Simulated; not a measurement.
```
atom    x (Å)    y (Å)    z (Å)
  Si  -0.5797   0.1849  -1.1753
   O   0.8896  -1.7051   0.7542
   H  -1.1107   0.7930  -2.4383
   H  -1.4059  -1.0174  -0.8627
   N   1.0877   0.0036  -1.4876
   H  -0.0572   0.6527   2.3103
   N  -0.8484   1.2659   0.2349
   H   0.8645  -1.2130   1.5902
   F   0.2619   0.2522   3.0767
   H   0.0867  -2.2462   0.7774
   H   1.6135  -0.6320  -0.9020
   H   1.4166   0.0589  -2.4439
   H  -1.8306   1.4368   0.4445
   H  -0.3880   2.1657   0.1215
```

Not at a stationary point (largest force 1.8 eV/Å).

All numbers below come from RKS r2SCAN/6-31G*.

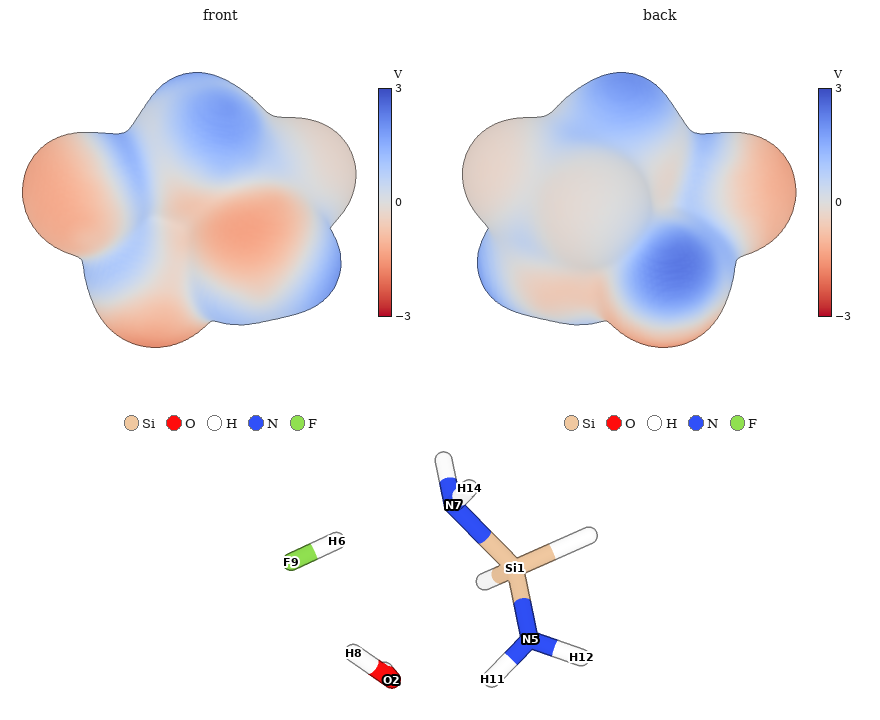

H6N2Si···H2O···HF. The molecular electrostatic potential painted on the density surface at 0.002 e/bohr³, seen from the front and from behind; red is negative and blue positive. The bare structure is drawn below in the same view.

> Where is the surface potential most negative and most positive?

The most negative region (about −1.4 V) lies over O2, the most positive (about +2.3 V) over H10. O2 is a likely acceptor of a hydrogen bond.

Time and hardware: the r2SCAN/6-31G* relaxation behind this (14 atoms in its input) took 30 s on 2 threads of Intel Xeon 6975P-C (Granite Rapids), with a peak memory of 0.2 GiB. The host was shared with other jobs. The program was a development build.
